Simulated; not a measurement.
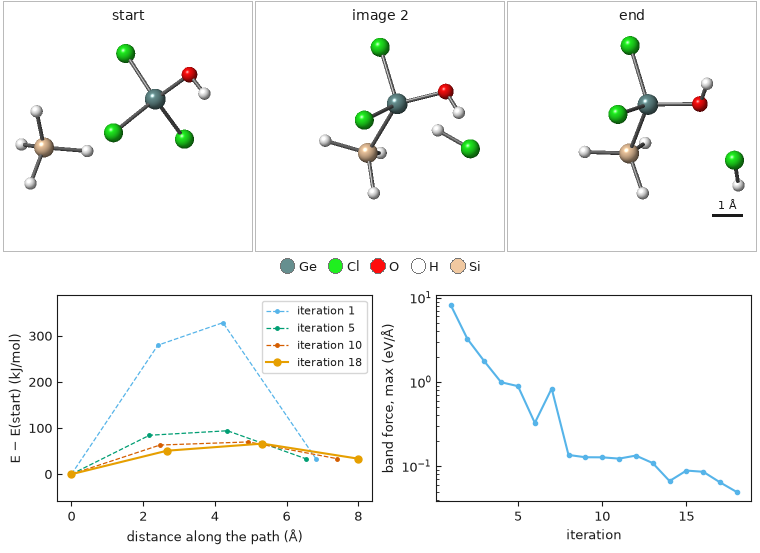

A search for the minimum-energy path of GeSiH$_{5}$OCl$_{3}$, made up at the start of GeHOCl3 and SiH$_{4}$ by the nudged elastic band. Images are numbered from 0 (start) to 3 (end). The plot follows the band through its iterations. Style: ball-and-stick. Shown from a free direction.

Level of theory: RKS PBE/def2-SVP. Set-up: 2 movable images; no climbing image; force threshold 0.05 eV/Å; iteration limit 60; starting path through a guess of the saddle point.

Question: How did the profile develop, and is the result final?

Answer: The run is converged, with reservations. The band converged in 18 iterations. The largest component of the band force went from 8.2 to 0.049 eV/Å. No image climbed, so unless symmetry puts the highest image on the saddle point, the true maximum along this path can be higher. So few images resolve the path coarsely. The first iteration put the highest image at 328.7 kJ/mol. The energy climbs by 66.4 kJ/mol to image 2 and then falls by 32.6 kJ/mol, so the end point sits at +33.8 kJ/mol.

Limits of the set-up: the start holds two separate molecules, 3.5 Å apart at their closest, whose relative position is a soft coordinate and is computed without a dispersion correction.

The run took 86 s on 4 threads of Arm Neoverse V1, with other jobs on the host, peak memory 0.24 GiB.
